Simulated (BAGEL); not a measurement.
# SiClF2 (SMILES F[Si](F)Cl) at ROHF/6-31G(d) (density fitting with qzvpp-jkfit, spherical functions)

Aim: the vertical doublet–quartet gap of SiClF2 at ROHF/6-31G* (density fitting with qzvpp-jkfit, spherical functions), from 2 runs. 

The results are computed with BAGEL 1.2.2.

## (1) The structure to begin with

SiClF2 has 4 atoms, charge 0, and is taken as a doublet. SMILES: `F[Si](F)Cl`. Geometry: relaxed at PBE0-D4/def2-TZVP.

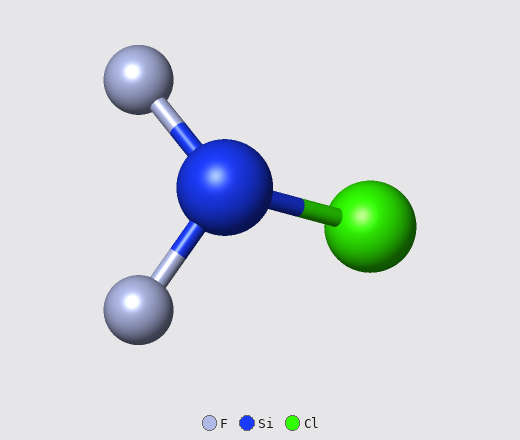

The structure, seen from a chosen angle (fluorine light blue, silicon blue, chlorine green).

## (2) A single-point energy at ROHF/6-31G(d) (density fitting with qzvpp-jkfit, spherical functions)

input.json

```json
{ "bagel": [

{
  "title": "molecule",
  "basis": "6-31gs.json",
  "df_basis": "qzvpp-jkfit",
  "angstrom": true,
  "geometry": [
    { "atom": "F", "xyz": [    1.308200,    0.129000,    0.798000 ] },
    { "atom": "Si", "xyz": [    0.221200,   -0.316500,   -0.265700 ] },
    { "atom": "F", "xyz": [   -0.871800,   -1.157400,    0.514900 ] },
    { "atom": "Cl", "xyz": [   -0.657600,    1.344900,   -1.047300 ] }
  ]
},
{ "title": "rohf", "nopen": 1 },
{ "title": "print", "file": "orbitals.molden", "orbitals": true }

]}
```

The basis set 6-31G* is read from a file made from the Basis Set Exchange's data (not shown).

On the command line:

```bash
$ BAGEL_NUM_THREADS=1 BAGEL input.json > input.out
```

Log:

```text
* using 1 threads per process

  ===============================================================
  ===============================================================

  *** Geometry ***

  { "atom" : "F", "xyz" : [      2.472140,      0.243775,      1.508001 ] },
  { "atom" : "Si", "xyz" : [      0.418007,     -0.598098,     -0.502100 ] },
  { "atom" : "F", "xyz" : [     -1.647463,     -2.187169,      0.973020 ] },
  { "atom" : "Cl", "xyz" : [     -1.242684,      2.541493,     -1.979110 ] },

  Number of auxiliary basis functions:      410

  Since a DF basis is specified, we compute 2- and 3-index integrals:
    o Being stored without compression. Storage requirement is 0.013 GB

  Number of basis functions:       64
  Number of electrons      :       49

    * METHOD: MOLECULE                             0.15

  *** Open-shell HF ***

  === Nuclear Repulsion ===
   217.5992999081

      * DIIS with orbital gradients will be used.

  === ROHF iteration (6-31gs.json) ===
      0       -947.17425091          0.05001965           0.09
      1       -947.31851273          0.03333280           0.09
      2       -947.37236257          0.02034736           0.09
      3       -947.40425663          0.00104212           0.09
      4       -947.40481867          0.00037842           0.09
      5       -947.40495299          0.00009732           0.09
      6       -947.40498447          0.00002216           0.09
      7       -947.40499371          0.00000565           0.09
      8       -947.40499519          0.00000171           0.09
      9       -947.40499532          0.00000057           0.09
     10       -947.40499537          0.00000025           0.09
     11       -947.40499538          0.00000009           0.09
     12       -947.40499539          0.00000003           0.09
     13       -947.40499539          0.00000001           0.09
     14       -947.40499539          0.00000000           0.09
    * SCF iteration converged.

    * S^2 (ROHF) is 0.7500

    * Permanent dipole moment:
           (   -0.285996,     0.386044,     0.450511) a.u.

    * METHOD: ROHF                                 1.48

    * METHOD: PRINT                                0.01

  ===============================================================
```

Wall time 1.8 s (1 thread of Arm Neoverse V1, shared host).

## (3) The quartet, same level

calc.json

```json
{ "bagel": [

{
  "title": "molecule",
  "basis": "6-31gs.json",
  "df_basis": "qzvpp-jkfit",
  "angstrom": true,
  "geometry": [
    { "atom": "F", "xyz": [       1.308200,       0.129000,       0.798000 ] },
    { "atom": "Si", "xyz": [       0.221200,      -0.316500,      -0.265700 ] },
    { "atom": "F", "xyz": [      -0.871800,      -1.157400,       0.514900 ] },
    { "atom": "Cl", "xyz": [      -0.657600,       1.344900,      -1.047300 ] }
  ]
},

{
  "title": "rohf",
  "nopen": 3
},

{
  "title": "print",
  "file": "orbitals.molden",
  "orbitals": true
}

]}
```

The basis set 6-31G* is read from a file made from the Basis Set Exchange's data (not shown).

On the command line:

```bash
$ BAGEL_NUM_THREADS=1 BAGEL calc.json > calc.out
```

Log:

```text
* using 1 threads per process

  ===============================================================
  ===============================================================

  *** Geometry ***

  { "atom" : "F", "xyz" : [      2.472140,      0.243775,      1.508001 ] },
  { "atom" : "Si", "xyz" : [      0.418007,     -0.598098,     -0.502100 ] },
  { "atom" : "F", "xyz" : [     -1.647463,     -2.187169,      0.973020 ] },
  { "atom" : "Cl", "xyz" : [     -1.242684,      2.541493,     -1.979110 ] },

  Number of auxiliary basis functions:      410

  Since a DF basis is specified, we compute 2- and 3-index integrals:
    o Being stored without compression. Storage requirement is 0.013 GB

  Number of basis functions:       64
  Number of electrons      :       49

    * METHOD: MOLECULE                             0.16

  *** Open-shell HF ***

  === Nuclear Repulsion ===
   217.5992999081

      * DIIS with orbital gradients will be used.

  === ROHF iteration (6-31gs.json) ===
      0       -946.75255258          0.05136780           0.09
      1       -946.90370989          0.03864325           0.09
      2       -946.97876738          0.02465111           0.09
      3       -947.03202985          0.00155140           0.09
      4       -947.03739540          0.00121556           0.09
      5       -947.03952491          0.00108649           0.09
      6       -947.04388987          0.00087900           0.09
      7       -947.04700839          0.00065383           0.09
      8       -947.04938773          0.00023538           0.09
      9       -947.04963065          0.00013857           0.09
     10       -947.04966793          0.00011270           0.09
     11       -947.04968859          0.00005468           0.09
     12       -947.04969835          0.00001796           0.09
     13       -947.04969783          0.00000862           0.09
     14       -947.04969698          0.00000492           0.09
     15       -947.04969660          0.00000267           0.09
     16       -947.04969628          0.00000141           0.09
     17       -947.04969594          0.00000092           0.09
     18       -947.04969596          0.00000066           0.09
     19       -947.04969596          0.00000045           0.09
     20       -947.04969597          0.00000021           0.09
     21       -947.04969598          0.00000012           0.09
     22       -947.04969598          0.00000008           0.09
     23       -947.04969598          0.00000007           0.09
     24       -947.04969597          0.00000006           0.09
     25       -947.04969597          0.00000006           0.09
     26       -947.04969597          0.00000006           0.09
[... 29 lines of this table left out ...]
     56       -947.04969597          0.00000002           0.09
     57       -947.04969597          0.00000002           0.09
     58       -947.04969597          0.00000002           0.09
     59       -947.04969597          0.00000002           0.09
     60       -947.04969597          0.00000002           0.09
     61       -947.04969597          0.00000002           0.09
     62       -947.04969597          0.00000002           0.09
     63       -947.04969597          0.00000001           0.09
     64       -947.04969597          0.00000001           0.09
     65       -947.04969597          0.00000001           0.09
     66       -947.04969597          0.00000001           0.09
     67       -947.04969597          0.00000001           0.09
     68       -947.04969597          0.00000001           0.09
    * SCF iteration converged.

    * S^2 (ROHF) is 3.7500

    * Permanent dipole moment:
           (    0.526318,    -1.164172,     1.240158) a.u.

    * METHOD: ROHF                                 6.49

    * METHOD: PRINT                                0.01

  ===============================================================
```

Run time: 6.9 s. Hardware: 1 thread of Arm Neoverse V1, shared host.

## (4) Results

Level: ROHF/6-31G* (density fitting with qzvpp-jkfit, spherical functions).

| quantity | value |
| --- | --- |
| doublet: total energy | -947.40500 Eh |
| doublet: dipole moment | 1.67 D |
| doublet: ⟨S²⟩ | 0.750 |
| quartet: total energy | -947.04970 Eh |
| quartet: dipole moment | 4.53 D |
| quartet: ⟨S²⟩ | 3.750 |
| vertical energy of the quartet above the doublet | 9.668 eV |

What this shows: At this shape the quartet lies 9.67 eV (223 kcal/mol) above the doublet.
